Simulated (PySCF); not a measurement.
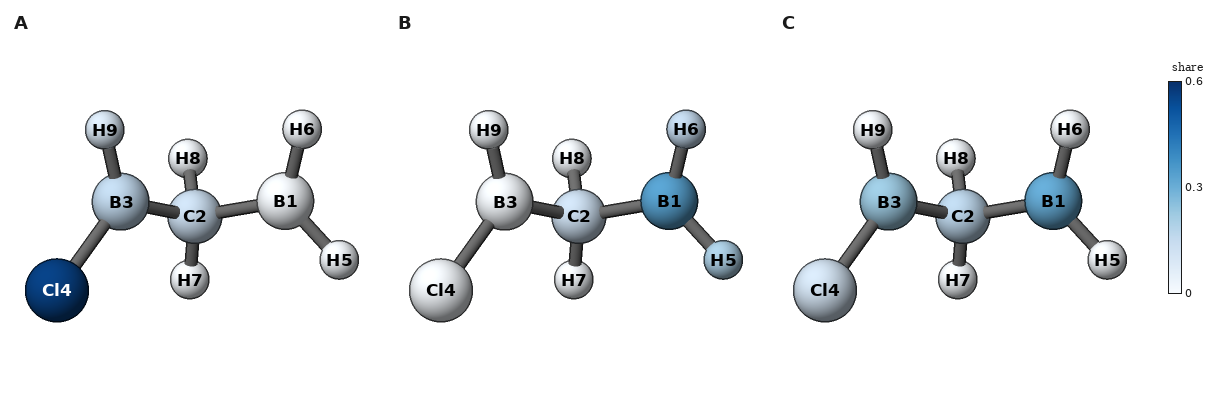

Each panel colours the atoms by their Löwdin share in one orbital (up to four of the largest shares; other atoms are shown as zero). The geometry was computed by an optimisation with PBE0-D3(BJ)/def2-SVP. No frequency run is at hand to confirm it as a minimum. Method: ωB97X-D/def2-SVPD (PySCF 2.14.0).

> The panels show the HOMO−1, HOMO, LUMO, in some order. Which is which?

A: HOMO, −10.46 eV; Cl4 0.56, B3 0.16, C2 0.13, H9 0.09
B: HOMO−1, −11.29 eV; B1 0.33, H5 0.20, H6 0.15, C2 0.13
C: LUMO, −0.13 eV; B1 0.31, B3 0.23, C2 0.17, Cl4 0.10

Timing: the TDDFT wB97X-D/def2-SVPD run behind this (9 atoms in its input) took 71 s of wall time on one thread of Arm Neoverse V1, with a peak memory of 0.6 GiB. The host was shared with other jobs, which can slow a run.
